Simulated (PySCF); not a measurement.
## Electronic structure of C$_{4}$H$_{7}$FNSi (doublet) in real space

```xyz
14

N     2.3260   -0.2928   -0.1009
Si    0.7808    0.1662   -0.7199
C    -0.2604    1.4906    0.0912
C    -1.4196    0.9353    0.6154
C    -1.5506   -0.4180    0.4502
F    -2.6331   -1.0812    0.9124
C    -0.4925   -1.1814   -0.2404
H     2.4040   -0.5933    0.8584
H     3.1272    0.2634   -0.3489
H     0.9798    0.3135   -2.1625
H    -0.0820    2.5492    0.1754
H    -2.1780    1.5101    1.1253
H    -0.0903   -1.9521    0.4190
H    -0.9120   -1.7100   -1.0969
```

Geometry: GFN2-xTB.

Computed with PySCF, UKS B3LYP, pcH-1 on C F H N Si, non-relativistic, mean-field spin-orbit, GIAO.

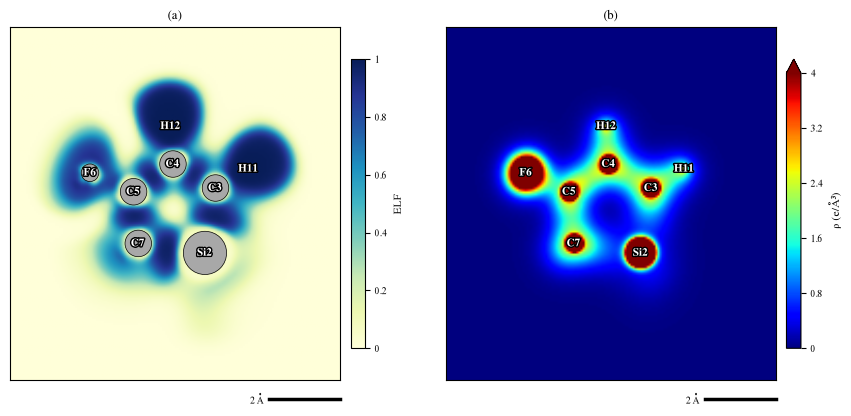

Figure 1. (a) ELF; (b) total electron density on the plane of atoms Si2, C7 and C5. Grey discs cover the atomic cores in the ELF map.

Question: What do the fields say about this system?

Answer: The section cuts through Si, C, F and H sites.
C–F (1.35 Å): ρ is about 2.2 e/Å³ halfway, with its minimum of 1.7 e/Å³ about 0.5 Å from C; the ELF peaks at about 0.85 between the atoms (a polar covalent bond).
C–C (1.37 Å): ρ is about 2.2 e/Å³ halfway; the ELF peaks at about 0.95 between the atoms; localised, covalent bonding.
C–Si (1.87 Å): the density is about 0.96 e/Å³ at the midpoint; the ELF peaks at about 0.95 between the atoms, as expected for localised, covalent bonding.
C–C (1.48 Å): ρ is about 1.8 e/Å³ halfway; the ELF peaks at about 0.95 between the atoms; a covalent bond.
C–Si (1.91 Å): the density is about 0.91 e/Å³ at the midpoint; the ELF peaks at about 0.95 between the atoms: localised, covalent bonding.
The ELF also peaks beside F6, away from the bonds: non-bonding electrons, paired or unpaired.

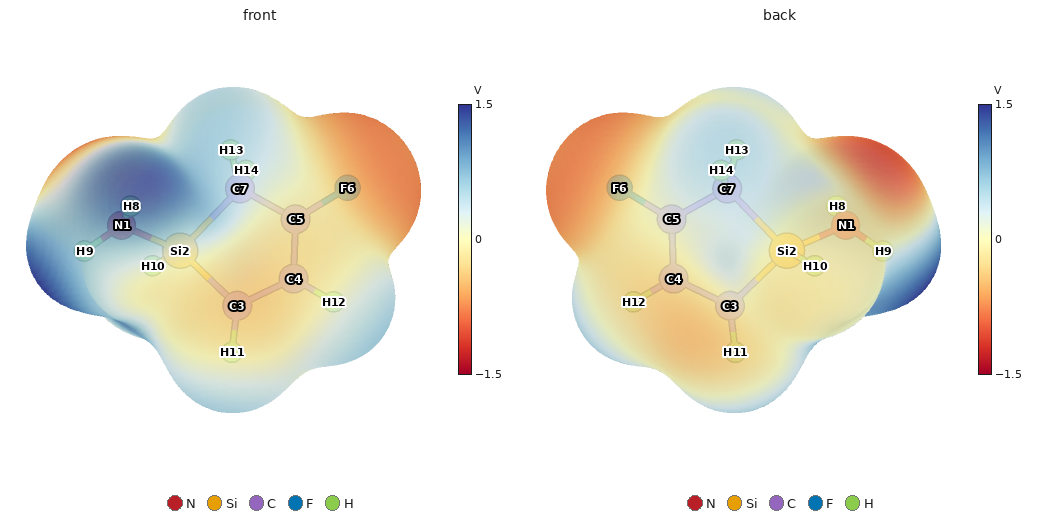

Figure 2. The molecular electrostatic potential painted on the density surface at 0.001 e/bohr³, seen from the front and from behind; the colour scale runs from red (negative) to blue (positive).

Question: Describe the electrostatic potential map.

Answer: The most negative region (about −1.1 V, or −25 kcal/mol for a unit charge) lies over N1, the most positive (about +1.4 V, or +32 kcal/mol for a unit charge) over H8 and H9. N1 is a likely acceptor of a hydrogen bond.

Cost: the PySCF run behind this (14 atoms in its input) took 55 s (wall time) on one thread of Arm Neoverse V2, with a peak memory of 1 GiB. The host was shared with other jobs, which can slow a run.
